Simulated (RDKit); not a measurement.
## Geometry relaxation of C3H3GeN

The run: geometry relaxation of C3H3GeN, SMILES C#[C][GeH2][C]#N. Method and program: UFF (RDKit 2026.09.1).

The geometry comes from this level: GFN2-xTB.

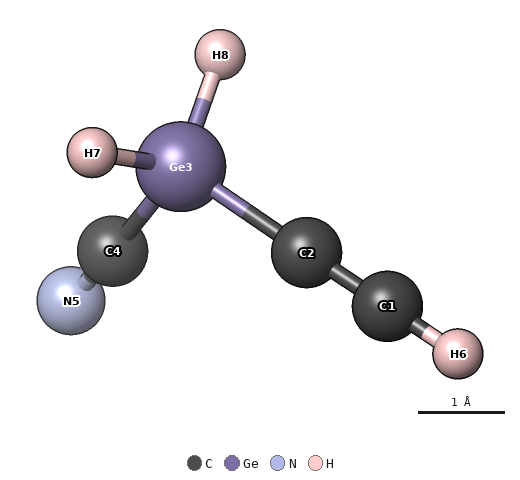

*The starting structure (ball-and-stick view, seen at a tilt; atoms are numbered from 1 in the order of the input). Sticks mark near contacts.*

**Input file (run.py)**
```python
import json
import numpy as np
from rdkit import Chem
from rdkit.Chem import AllChem
from rdkit.Chem import rdDetermineBonds

mol = Chem.MolFromXYZFile("mol.xyz")
rdDetermineBonds.DetermineBonds(mol, charge=0)
print("perceived SMILES:", Chem.MolToSmiles(Chem.RemoveHs(mol)))
symbols = [a.GetSymbol() for a in mol.GetAtoms()]
start = mol.GetConformer().GetPositions().copy()

ff = AllChem.UFFGetMoleculeForceField(mol)
e0 = ff.CalcEnergy()
print(f"start   E = {e0:.5f} kcal/mol")
path, flag, n = [], 1, 0
while flag and n < 2000:
    flag = ff.Minimize(maxIts=50, forceTol=0.0001)
    n += 50
    path.append((n, ff.CalcEnergy(), mol.GetConformer().GetPositions().tolist()))
    print(f"{n:5d}   E = {path[-1][1]:.5f} kcal/mol")
print("converged" if flag == 0 else "iteration limit reached")
final = mol.GetConformer().GetPositions()
for a, p in zip(symbols, final):
    print(f"{a:<2} {p[0]:11.5f} {p[1]:11.5f} {p[2]:11.5f}")
print(f"energy gained {e0 - path[-1][1]:.4f} kcal/mol")
json.dump(dict(symbols=symbols, start=start.tolist(), start_energy=e0, energy=path[-1][1], final=final.tolist(), path=path, success=flag == 0), open("results.json", "w"))
```

**File mol.xyz**
```
8

C     -1.787340     0.923390     1.147200
C     -0.787440     0.383130     0.752950
Ge     0.774410    -0.488610     0.138050
C      0.850250    -0.265050    -1.761850
N      0.908690    -0.140010    -2.897780
H     -2.661670     1.401740     1.487510
H      2.001290     0.142150     0.717500
H      0.701820    -1.956720     0.416400
```

Machine: 1 thread of Intel Xeon (Sapphire Rapids), 64 GiB of memory available, shared host.

Launch command:
```bash
python run.py
```

**Output**
```
perceived SMILES: C#[C][GeH2][C]#N
start   E = 1.08716 kcal/mol
   50   E = -0.43842 kcal/mol
converged
C     -1.79106     0.92699     1.15472
C     -0.79864     0.38053     0.74373
Ge     0.76053    -0.47790     0.09732
C      0.85930    -0.26858    -1.78233
N      0.91944    -0.14057    -2.93074
H     -2.66255     1.40687     1.51557
H      2.01111     0.15944     0.75475
H      0.70188    -1.98676     0.44696
energy gained 1.5256 kcal/mol
```

**Summary**

- outcome: converged
- total energy: −0.000699 hartree
- peak memory: 0.074 GiB

Time and hardware: the RDKit run behind this (8 atoms in its input) took 0.16 s of wall time on one thread of Intel Xeon Platinum 8488C (Sapphire Rapids). The machine was shared with other jobs, which can slow a run.
